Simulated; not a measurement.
# Atoms in MgSnO₃

MgSnO₃ (space group R3̄c, No. 167); a = 5.373 Å and c = 13.818 Å. The picture shows the structure after relaxing cell and atoms with PBEsol.

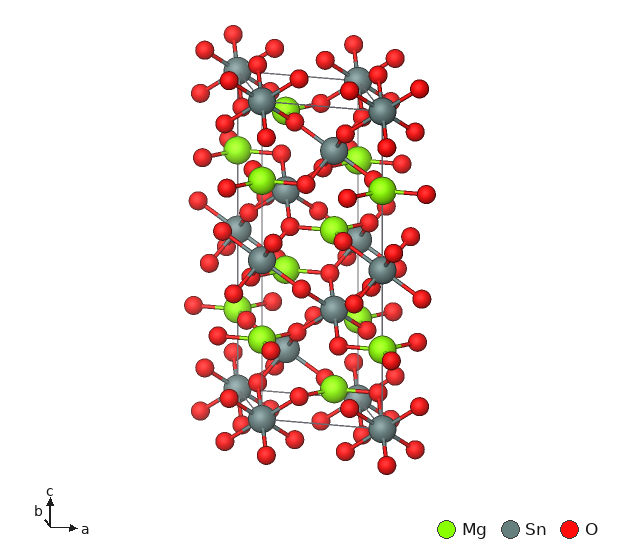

Thin lines mark the conventional cell. Atoms beyond the cell are drawn where they complete the neighbours of those inside.

**How many O atoms surround each Mg, and how are they arranged?** Three O, in a flat triangle, 1.96 Å away.

**By how many O atoms is Sn surrounded, and in which shape?** Six O, at the corners of an octahedron, 2.06 Å away.

**And seen from O: to which atoms is it bound?** To one Mg and two Sn.

This arrangement was built for the calculation; it isn't taken from a measured crystal.

Run time: 49 s on 8 threads of Arm Neoverse V2, shared host (cell relaxation, PBEsol, MgSnO3, 10 atoms, k-mesh 6×6×6, cutoff 420 eV).
